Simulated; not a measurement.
# CAlClFNO: geometry relaxation

CAlClFNO, SMILES O=C=[N][Al]([F])[Cl], computed with B3LYP/6-31G*, RKS.

The geometry comes from this level: PBE0-D4/def2-TZVP. Figures and captions count atoms from 1; the log counts them from 0 in places.

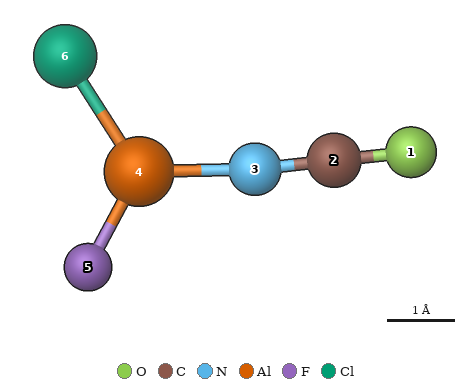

**Figure 1.** The structure as given in the input (ball-and-stick view, seen on its broad side; atoms are numbered from 1 in the order of the input). Sticks mark near contacts.

Input
```yaml
crystal:
  periodic: [false, false, false]
  atoms:
    - symbol: O
      position_ang: [-1.726000, -0.301300, 2.353900]
    - symbol: C
      position_ang: [-1.034500, -0.244700, 1.421600]
    - symbol: N
      position_ang: [-0.321400, -0.196300, 0.461800]
    - symbol: Al
      position_ang: [0.694800, 0.033100, -0.933400]
    - symbol: F
      position_ang: [1.379200, -1.268200, -1.642400]
    - symbol: Cl
      position_ang: [1.050000, 1.913400, -1.707800]
basis:
  gaussian: {orbitals: "6-31G*"}
hamiltonian: {xc: {name: B3LYP}}
output: {orbitals: {seedname: orbitals}}
relax: {f_tol: 0.002}
```

Run as:
```bash
dft run input.yaml --threads 1 --pin off --max-ram 3480MiB --events-out events.jsonl --progress --plain --runs-dir runs
```

The program's output
```
The last accepted step is kept in runs//last_step.txt (removed where the run ends without a failure and the disk answers)
Functional definition: B3LYP
  name "B3LYP"
  parameter a0 = 0.2
  parameter ax = 0.72
  parameter ac = 0.81
  exchange = (1 - a0 - ax)*slater_x + ax*b88_x + a0*exact_x
  correlation = (1 - ac)*vwn_rpa_c + ac*lyp_c
943 factors; integrals over basis functions are off by at most 1.7e-4 eV
mean field evaluation 1: about -26407.8211 eV, gradient 6.7e1 eV
mean field evaluation 2: about -26398.1081 eV, gradient 9.9e1 eV
mean field evaluation 4: about -26415.4893 eV, gradient 3.8e0 eV
mean field evaluation 8: about -26415.5413 eV, gradient 4.3e-1 eV
mean field evaluation 16: about -26415.5417 eV, gradient 7.5e-6 eV
mean field -26415.54166081 eV, -970.7532509377 hartree, gradient 7.6e-6 eV, S^2 0.000000; 0 other end points of the search recorded, 0 dependent functions left out
the calculation of the forces begins
reference -26415.54190500 eV, -970.7532599113 hartree; 30, 30 occupied and 68, 68 virtual orbitals, 943 factors
relax step   1: F+E_penalty+E_count = -26415.54166081 eV  Δ(F+E_penalty+E_count) = +0.000e0 eV  max|allowed force component| = 1.083e0 eV/Å  Δτ_max = 0.0000 Å  (28 SCF iters, accepted)
these checks for a lower state are left out or cut short: starts, cluster_reference, orbital_swaps, neighbouring_geometries, increment
943 factors; integrals over basis functions are off by at most 1.8e-4 eV
mean field -26415.56191718 eV, -970.7539953456 hartree, gradient 2.2e-5 eV, S^2 0.000000; 0 other end points of the search recorded, 0 dependent functions left out
the calculation of the forces begins
reference -26415.56216187 eV, -970.7540043377 hartree; 30, 30 occupied and 68, 68 virtual orbitals, 943 factors
relax step   2: F+E_penalty+E_count = -26415.56191718 eV  Δ(F+E_penalty+E_count) = -2.026e-2 eV  max|allowed force component| = 1.707e-1 eV/Å  Δτ_max = 0.0213 Å  (32 SCF iters, accepted)
these checks for a lower state are left out or cut short: starts, cluster_reference, orbital_swaps, neighbouring_geometries, increment
943 factors; integrals over basis functions are off by at most 1.8e-4 eV
mean field -26415.56307775 eV, -970.7540379954 hartree, gradient 2.0e-5 eV, S^2 0.000000; 0 other end points of the search recorded, 0 dependent functions left out
the calculation of the forces begins
reference -26415.56332250 eV, -970.7540469899 hartree; 30, 30 occupied and 68, 68 virtual orbitals, 943 factors
relax step   3: F+E_penalty+E_count = -26415.56307775 eV  Δ(F+E_penalty+E_count) = -1.161e-3 eV  max|allowed force component| = 5.815e-2 eV/Å  Δτ_max = 0.0061 Å  (25 SCF iters, accepted)
these checks for a lower state are left out or cut short: starts, cluster_reference, orbital_swaps, neighbouring_geometries, increment
943 factors; integrals over basis functions are off by at most 1.8e-4 eV
mean field evaluation 32: about -26415.5401 eV, gradient 4.5e-3 eV
mean field -26415.56344637 eV, -970.7540515420 hartree, gradient 2.3e-5 eV, S^2 0.000000; 0 other end points of the search recorded, 0 dependent functions left out
the calculation of the forces begins
reference -26415.56369112 eV, -970.7540605364 hartree; 30, 30 occupied and 68, 68 virtual orbitals, 943 factors
relax step   4: F+E_penalty+E_count = -26415.56344637 eV  Δ(F+E_penalty+E_count) = -3.686e-4 eV  max|allowed force component| = 3.416e-2 eV/Å  Δτ_max = 0.0151 Å  (31 SCF iters, accepted)
these checks for a lower state are left out or cut short: starts, cluster_reference, orbital_swaps, neighbouring_geometries, increment
943 factors; integrals over basis functions are off by at most 1.8e-4 eV
mean field -26415.56382386 eV, -970.7540654147 hartree, gradient 2.2e-5 eV, S^2 0.000000; 0 other end points of the search recorded, 0 dependent functions left out
the calculation of the forces begins
reference -26415.56406866 eV, -970.7540744108 hartree; 30, 30 occupied and 68, 68 virtual orbitals, 943 factors
relax step   5: F+E_penalty+E_count = -26415.56382386 eV  Δ(F+E_penalty+E_count) = -3.775e-4 eV  max|allowed force component| = 3.675e-2 eV/Å  Δτ_max = 0.0359 Å  (31 SCF iters, accepted)
these checks for a lower state are left out or cut short: starts, cluster_reference, orbital_swaps, neighbouring_geometries, increment
943 factors; integrals over basis functions are off by at most 1.8e-4 eV
mean field -26415.56386606 eV, -970.7540669654 hartree, gradient 2.1e-5 eV, S^2 0.000000; 0 other end points of the search recorded, 0 dependent functions left out
the calculation of the forces begins
reference -26415.56411088 eV, -970.7540759624 hartree; 30, 30 occupied and 68, 68 virtual orbitals, 943 factors
relax step   6: F+E_penalty+E_count = -26415.56386606 eV  Δ(F+E_penalty+E_count) = -4.220e-5 eV  max|allowed force component| = 1.759e-2 eV/Å  Δτ_max = 0.0057 Å  (24 SCF iters, accepted)
these checks for a lower state are left out or cut short: starts, cluster_reference, orbital_swaps, neighbouring_geometries, increment
943 factors; integrals over basis functions are off by at most 1.7e-4 eV
mean field -26415.56388231 eV, -970.7540675627 hartree, gradient 1.0e-5 eV, S^2 0.000000; 0 other end points of the search recorded, 0 dependent functions left out
the calculation of the forces begins
reference -26415.56412712 eV, -970.7540765593 hartree; 30, 30 occupied and 68, 68 virtual orbitals, 943 factors
relax step   7: F+E_penalty+E_count = -26415.56388231 eV  Δ(F+E_penalty+E_count) = -1.625e-5 eV  max|allowed force component| = 1.290e-3 eV/Å  Δτ_max = 0.0020 Å  (25 SCF iters, accepted)
943 factors; integrals over basis functions are off by at most 1.7e-4 eV
mean field evaluation 64: about -26415.5406 eV, gradient 4.6e-1 eV
```

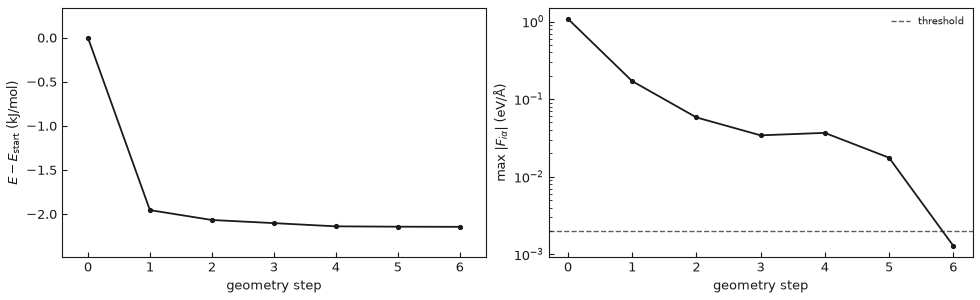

**Figure 2.** Progress of the relaxation, step by step (the first geometry is step 0 here and step 1 in the log).

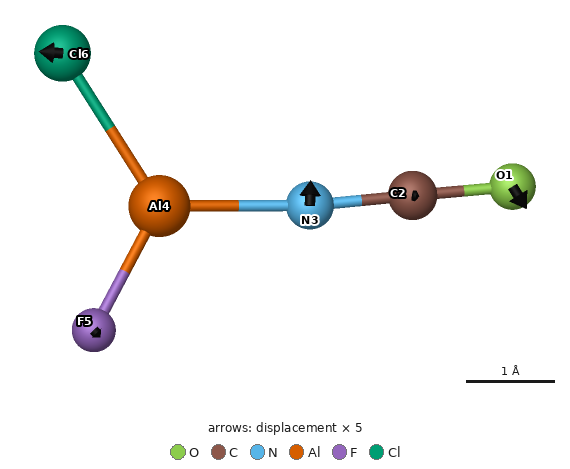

**Figure 3.** The starting structure with the displacements as black arrows, magnified 5 times (ball-and-stick view, seen at a tilt). The two geometries are laid on each other by the best rigid fit. After 6 geometry steps the energy has fallen by 2.14 kJ/mol. The largest force component goes from 1.1 to 0.0013 eV/Å. O1 moves most after the best rigid fit: 0.061 Å. Largest moves by element: O 0.061 Å, N 0.058 Å, Cl 0.056 Å, F 0.022 Å, C 0.016 Å, Al 0.014 Å. Distances before and after: Al4–Cl6 2.064 → 2.084 Å, N3–Al4 1.741 → 1.756 Å, O1–C2 1.162 → 1.175 Å, Al4–F5 1.632 → 1.642 Å. Among the angles that change: C2–N3–Al4 174.7° → 179.3°. (Atoms are counted from 1 in the order of the input.)

```
mean field -26415.56388231 eV, -970.7540675627 hartree, gradient 1.0e-5 eV, S^2 0.000000; 1 other end points of the search recorded, 0 dependent functions left out
the calculation of the forces begins
reference -26415.56412712 eV, -970.7540765593 hartree; 30, 30 occupied and 68, 68 virtual orbitals, 943 factors
Total energy: -26415.56412712 eV, -970.7540765593 hartree
Atom 0 at    -1.735940    -0.356989     2.376960 Å, force     0.000398     0.000587    -0.000670 eV/Å
Atom 1 at    -1.043505    -0.249068     1.434187 Å, force     0.000012    -0.001290     0.000186 eV/Å
Atom 2 at    -0.332927    -0.139350     0.466863 Å, force     0.000072     0.001085    -0.000200 eV/Å
Atom 3 at     0.699336     0.043145    -0.941608 Å, force    -0.000575     0.000751     0.000714 eV/Å
Atom 4 at     1.373275    -1.286518    -1.630849 Å, force     0.000307    -0.000862    -0.000320 eV/Å
Atom 5 at     1.081861     1.924779    -1.751853 Å, force    -0.000213    -0.000271     0.000291 eV/Å
Dipole moment:     0.048380     0.010477    -0.066370 e Å
```

Trajectory as extended XYZ (Å, eV, eV/Å), 7 frames, from step=1 to step=7
```
6
Properties=species:S:1:pos:R:3:forces:R:3 step=1 energy=-26415.54166
O    -1.7260   -0.3013    2.3539   -0.8030  -0.0695   1.0835
C    -1.0345   -0.2447    1.4216    0.2083   0.0107  -0.2797
N    -0.3214   -0.1963    0.4618    0.3457   0.0313  -0.4660
Al    0.6948    0.0331   -0.9334    0.0296  -0.0424  -0.0345
F     1.3792   -1.2682   -1.6424    0.1556  -0.2857  -0.1620
Cl    1.0500    1.9134   -1.7078    0.0638   0.3557  -0.1413
6
Properties=species:S:1:pos:R:3:forces:R:3 step=2 energy=-26415.56192
O    -1.7383   -0.3039    2.3711   -0.0471  -0.0083   0.0646
C    -1.0402   -0.2463    1.4294    0.0593  -0.0027  -0.0793
N    -0.3218   -0.1973    0.4621   -0.1295   0.0079   0.1707
Al    0.6991    0.0297   -0.9396    0.0389   0.1380  -0.0706
F     1.3859   -1.2756   -1.6496    0.0795  -0.1387  -0.0853
Cl    1.0574    1.9294   -1.7198   -0.0011   0.0037  -0.0001
6
Properties=species:S:1:pos:R:3:forces:R:3 step=3 energy=-26415.56308
O    -1.7408   -0.3048    2.3742    0.0029  -0.0022  -0.0036
C    -1.0420   -0.2459    1.4318    0.0174  -0.0093  -0.0212
N    -0.3236   -0.1959    0.4647   -0.0454   0.0204   0.0582
Al    0.7014    0.0298   -0.9412   -0.0002   0.0489  -0.0119
F     1.3891   -1.2776   -1.6544    0.0275  -0.0474  -0.0275
Cl    1.0580    1.9304   -1.7214   -0.0022  -0.0104   0.0060
6
Properties=species:S:1:pos:R:3:forces:R:3 step=4 energy=-26415.56345
O    -1.7398   -0.3182    2.3752    0.0068   0.0030  -0.0095
C    -1.0425   -0.2460    1.4325   -0.0232  -0.0181   0.0342
N    -0.3263   -0.1811    0.4656   -0.0020   0.0179   0.0003
Al    0.7007    0.0326   -0.9411    0.0083   0.0302  -0.0185
F     1.3861   -1.2797   -1.6497    0.0120  -0.0268  -0.0108
Cl    1.0640    1.9285   -1.7288   -0.0019  -0.0062   0.0043
6
Properties=species:S:1:pos:R:3:forces:R:3 step=5 energy=-26415.56382
O    -1.7371   -0.3509    2.3774    0.0260   0.0124  -0.0368
C    -1.0437   -0.2474    1.4342   -0.0069  -0.0195   0.0125
N    -0.3319   -0.1457    0.4667   -0.0096   0.0048   0.0125
Al    0.7002    0.0408   -0.9421    0.0005  -0.0164   0.0004
F     1.3765   -1.2865   -1.6353   -0.0115   0.0204   0.0127
Cl    1.0781    1.9257   -1.7472    0.0016  -0.0017  -0.0014
6
Properties=species:S:1:pos:R:3:forces:R:3 step=6 energy=-26415.56387
O    -1.7364   -0.3557    2.3776    0.0127   0.0057  -0.0176
C    -1.0438   -0.2487    1.4345   -0.0118  -0.0098   0.0167
N    -0.3330   -0.1413    0.4671    0.0052   0.0055  -0.0090
Al    0.6989    0.0428   -0.9419    0.0047  -0.0106   0.0005
F     1.3746   -1.2859   -1.6322   -0.0083   0.0102   0.0076
Cl    1.0818    1.9248   -1.7515   -0.0024  -0.0011   0.0019
6
Properties=species:S:1:pos:R:3:forces:R:3 step=7 energy=-26415.56388
O    -1.7359   -0.3570    2.3770    0.0004   0.0006  -0.0007
C    -1.0435   -0.2491    1.4342    0.0000  -0.0013   0.0002
N    -0.3329   -0.1394    0.4669    0.0001   0.0011  -0.0002
Al    0.6993    0.0431   -0.9416   -0.0006   0.0008   0.0007
F     1.3733   -1.2865   -1.6308    0.0003  -0.0009  -0.0003
Cl    1.0819    1.9248   -1.7519   -0.0002  -0.0003   0.0003
```

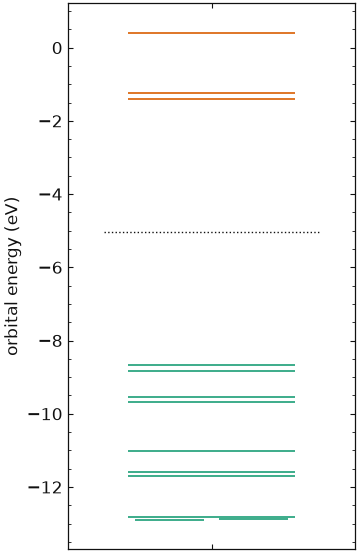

**Figure 4.** Orbital energies near the frontier; the dotted line parts filled from empty levels, and levels within 0.02 eV of each other stand side by side. Highest filled −8.67 eV, lowest empty −1.40 eV, 7.27 eV apart.

Results in brief

```tsv
quantity	value
outcome	converged
total energy	−970.754077 hartree
basis functions	98
largest force	0.001 eV/Å
SCF solution under orbital rotations	stable
HOMO	−8.67 eV
LUMO	−1.40 eV
dipole moment	0.40 D
hardware	1 thread of Arm Neoverse V2, 24 GiB of memory available, shared host
wall time	35 s
peak memory	0.2 GiB
```
